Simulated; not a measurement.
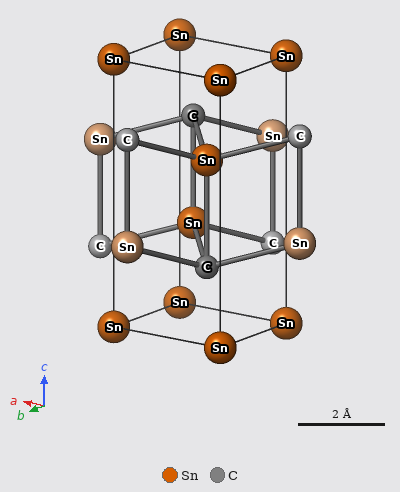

**Figure 1.** The structure as given in the input (ball-and-stick view of the cell of the calculation, seen at an oblique angle; neighbours outside the cell are drawn fainter).

Single-point calculation of Sn3C2

The run: single-point calculation of Sn3C2 (5 atoms in the cell). Method and program: DFT PBE, scalar-relativistic, plane waves, PAW, no spin polarisation.

The structure was built on a prototype by a generator; it need not be a known phase. It belongs to a series of runs on one base structure; here: A-type sesquioxide type (P-3m1, No. 164). Figures and captions count atoms from 1; the log counts them from 0 in places.

## The input
```yaml
crystal:
  lattice:
    - [4.0611647003, 0.0, 0.0]
    - [-2.0305823502, 3.5170717994, 0.0]
    - [0.0, 0.0, 6.3185125921]
  atoms:
    - { symbol: Sn, position: [0.0, 0.0, 0.0] }
    - { symbol: Sn, position: [0.3333333333, 0.6666666667, 0.645] }
    - { symbol: Sn, position: [0.6666666667, 0.3333333333, 0.355] }
    - { symbol: C, position: [0.3333333333, 0.6666666667, 0.245] }
    - { symbol: C, position: [0.6666666667, 0.3333333333, 0.755] }
basis:
  ecutwfc: 420
kpoints:
  mp_grid: { grid: [6, 6, 4] }
hamiltonian:
  xc: pbe
scf:
  occupations: { method: gaussian, width: 0.1 }
  lower_state_search: "off"
output:
  forces: true
  stress: true
  eigenvalues: true
```

Machine: 1 thread of Intel Xeon (Granite Rapids), 192 GiB of memory available, shared host.

Command:
```bash
dft run input.yaml --threads 1 --pin off --max-ram 2560MiB --backend cpu --events-out ev --progress --plain --runs-dir out
```

## The program's output
```
Engine: dft, x86_64-unknown-linux-gnu
Pseudopotentials: kind: paw
Pseudopotential: Sn, paw, valence charge 14, recommended cutoff 420 eV (normal), Sn.paw
Pseudopotential: C, paw, valence charge 4, recommended cutoff 420 eV (normal), C.paw
Functional definition: PBE
  parameter kappa = 0.804
  parameter beta = 0.06672455060314922
  exchange = pbe_x(kappa = kappa, mu = beta*pi^2/3)
  correlation = pbe_c(beta = beta)
Crystal: 5 atoms, lattice volume = 90.250 Å³
Basis set: ecut = 420 eV, 1773 PW (Γ), exchange–correlation on 60×60×90 points (8 copies of the dense FFT grid, shifted against one another)
Bands: 30, of which v1, the nominal top of the filled ones, is band 25 counted from 1 (24 counted from 0)
Symmetry: 12 space group operations
Space group: P-3m1 (ITA 164), of the structure as read, at distance tolerance 4.5e-5 Å
k-points: 24 of 144
Non-local potential: Sn, projectors of the file, l = 0: 2, l = 1: 2, l = 2: 2, l = 3: 2
Non-local potential: C, projectors of the file, l = 0: 2, l = 1: 2, l = 2: 1
PAW form: soft (Blöchl's): semilocal exchange-correlation on the pseudo side does not see the compensation charge
PAW one-centre angular grid: Sn, 590 points (default); XC on 64 Gauss nodes
PAW one-centre angular grid: C, 110 points (default); XC on 64 Gauss nodes
Initial density: superposition of atomic densities (neutral atoms: chi_scale 0, normalization atom), corrected by the library's trained network
Initial wavefunctions: pseudopotential atomic-orbital guess
Functional: x = pbe(κ = 0.804, μ = 0.2195149727645171), c = pbe(β = 0.06672455060314922)
SCF iter   1: F=—  HF=-18567.078005 eV  |F-HF|=—  |Δ(HF+E_count)|=         —  Δρ=5.07e-3  dr2=5.92e-2  ethr=1.77e-3  ⟨swp⟩=6.0  Hψ=3109  notcnv=0
preconditioner: auto → Kerker (q_TF=auto, 2.473 Å⁻¹)  [metal: Δε(μ)=0.040 eV  Ē_g=17.447 eV  σ=0.100 eV  W_gap=0.22  n_scr=22 (ndim 8)  ℏωp=27.6 eV  f_vac=0.000  D(μ)=3.30/eV (n_scr^D=22)]
SCF iter   2: F=—  HF=-18567.067076 eV  |F-HF|=—  |Δ(HF+E_count)|=   1.09e-2  Δρ=2.20e-3  dr2=1.82e-2  ethr=1.18e-4  ⟨swp⟩=1.1  Hψ=914  notcnv=0
SCF iter   3: F=—  HF=-18567.064335 eV  |F-HF|=—  |Δ(HF+E_count)|=   2.74e-3  Δρ=9.64e-4  dr2=3.93e-3  ethr=3.64e-5  ⟨swp⟩=2.0  Hψ=781  notcnv=0
SCF iter   4: F=—  HF=-18567.063693 eV  |F-HF|=—  |Δ(HF+E_count)|=   6.43e-4  Δρ=3.24e-4  dr2=2.63e-4  ethr=7.85e-6  ⟨swp⟩=2.0  Hψ=865  notcnv=0
SCF iter   5: F=—  HF=-18567.063668 eV  |F-HF|=—  |Δ(HF+E_count)|=   2.45e-5  Δρ=1.34e-4  dr2=2.72e-5  ethr=5.26e-7  ⟨swp⟩=2.0  Hψ=883  notcnv=0
SCF iter   6: F=—  HF=-18567.063678 eV  |F-HF|=—  |Δ(HF+E_count)|=   9.66e-6  Δρ=3.32e-5  dr2=1.88e-6  ethr=5.45e-8  ⟨swp⟩=2.0  Hψ=904  notcnv=0
SCF iter   7: F=—  HF=-18567.063678 eV  |F-HF|=—  |Δ(HF+E_count)|=   1.50e-7  Δρ=9.55e-6  dr2=1.18e-7  ethr=3.77e-9  ⟨swp⟩=2.0  Hψ=958  notcnv=0
SCF iter   8: F=-18567.063678 eV  HF=-18567.063678 eV  |F-HF|=8.48e-10  |Δ(HF+E_count)|=   2.35e-8  Δρ=4.06e-6  dr2=2.18e-8  ethr=2.00e-10  ⟨swp⟩=6.4  Hψ=2660  notcnv=0
SCF 1 converged in 8 iterations: F = -18567.063678 eV  dr2 = 2.18e-8
  greatest PAW one-centre occupation: 0.992 electrons in one spin orbital (limit 2), on the Sn atom at site 0 (counted from 0), in its partial waves of l = 2
```

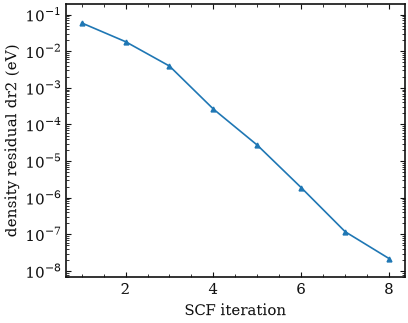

**Figure 2.** Convergence of the self-consistent field: density residual dr2 against the SCF iteration. The residual falls at every step.

```
SCF converged after 8 iterations
Free energy (F): -18567.063678 eV
Harris-Foulkes:  -18567.063678 eV  (|F-HF|=8.48e-10)
Internal energy: -18567.046512 eV  (E = F + TS)
E sigma→0 (E₀):  -18567.055095 eV
Entropy (-TS):   -0.017166 eV (-3.433 meV/atom)
Fermi energy:    11.926609 eV
--- Per-component energies (eV) ---
  E_band       = -179.785689
  E_kinetic    = 722.808202
  E_local      = -2546.022968  (includes V_loc(G=0)·N_el)
  E_nonlocal   = -40.563076
  E_hartree    = 1581.513183
  E_xc         = -1242.445513
  E_vxc        = -405.247499  (∫ρ·V_xc dr)
  E_paw        = -12603.780378  (= ΣΔE_a)
  E_vpaw       = -1073.781587  (= ΣTr[D̂ρ^β])
  E_aug_tail   = 0.000005  (compensation charges beyond the density's cutoff)
  E_ewald      = -4438.555967
  E_smearing   = -0.017166  (= −TS)
  E_closure    = -0.000000  (closes the sum)
  Σ components = -18567.063678   (vs F -18567.063678, Δ=0.00e0)
--- Forces (eV/Å), atoms counted from 1 ---
  atom   1  Sn     0.00000000     0.00000000    -0.00000000
  atom   2  Sn     0.00000000     0.00000000     1.28720964
  atom   3  Sn    -0.00000000     0.00000000    -1.28720964
  atom   4  C      0.00000000    -0.00000000     0.05693238
  atom   5  C      0.00000000     0.00000000    -0.05693238
  max |Σ_I F_I| component: 9.25e-18 eV/Å
--- Stress (GPa, compression-positive) ---
        2.400298      -0.000000      -0.000000
       -0.000000       2.400298       0.000000
        0.000000       0.000000       9.319543
  P = ⅓ Tr σ = 4.7067 GPa (47.067 kbar)
--- Band table (eV; the first three rows and the last of 24) ---
  k-point 0: bands = ["-10.3309", "-10.3309", "-10.2513", "-10.1983", "-10.1983", "-10.0641", "-10.0641", "-10.0606", "-9.9614", "-9.9614", "-9.9420", "-9.9233", "-9.9233", "-9.9060", "-9.9060", "-2.0406", "0.5476", "3.1981", "7.9417", "8.4762", "9.0644", "9.0644", "10.0320", "10.0320", "10.6410", "13.0555", "13.0555", "13.3194", "14.7263", "14.7263"]
  k-point 1: bands = ["-10.3190", "-10.3190", "-10.2549", "-10.2023", "-10.2023", "-10.0571", "-10.0571", "-10.0517", "-10.0214", "-10.0214", "-9.9465", "-9.9100", "-9.9100", "-9.8743", "-9.8743", "-1.8642", "-0.0748", "4.1583", "7.2791", "8.7916", "9.1111", "9.1111", "10.0449", "10.0449", "10.6635", "12.2416", "12.8109", "12.8109", "14.5678", "14.6095"]
  k-point 2: bands = ["-10.3051", "-10.3051", "-10.2583", "-10.2060", "-10.2060", "-10.0595", "-10.0595", "-10.0498", "-10.0498", "-10.0422", "-9.9518", "-9.9131", "-9.9131", "-9.8505", "-9.8505", "-1.5675", "-0.6802", "5.8334", "5.8534", "9.1614", "9.1614", "9.4745", "9.8189", "10.0553", "10.0553", "11.9883", "12.6042", "12.6042", "14.3404", "14.4666"]
  k-point 23: bands = ["-10.2940", "-10.1916", "-10.1916", "-10.1697", "-10.1697", "-10.1518", "-10.0705", "-10.0705", "-10.0665", "-10.0132", "-9.9332", "-9.9332", "-9.9106", "-9.9041", "-9.9041", "0.9752", "0.9752", "3.6651", "3.6651", "4.1565", "5.6685", "9.3641", "9.3641", "10.9550", "11.2293", "11.2293", "13.4971", "14.4019", "14.4019", "14.9515"]
```

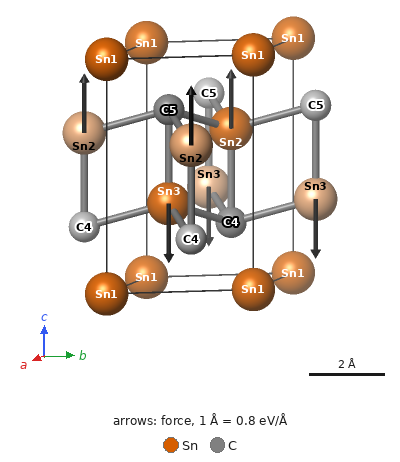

**Figure 3.** Forces on the atoms as black arrows (ball-and-stick view of the cell of the calculation, seen slightly off an axis; neighbours outside the cell are drawn fainter; atoms are numbered from 1 in the order of the input); the smallest are left out. The largest act on Sn2, Sn3 (1.29 eV/Å). The geometry is not a stationary point of this energy.

## Summary

```csv
quantity,value
outcome,converged
space group (tolerance 0.01 Å),P-3m1 (164)
electrons treated,50
free energy,−18567.0637 eV
Fermi energy,11.927 eV
gap on the k-point mesh,none (metallic)
pressure,4.71 GPa
largest force (length of the vector),1.287 eV/Å
wall time,3 s
peak memory,0.41 GiB
```
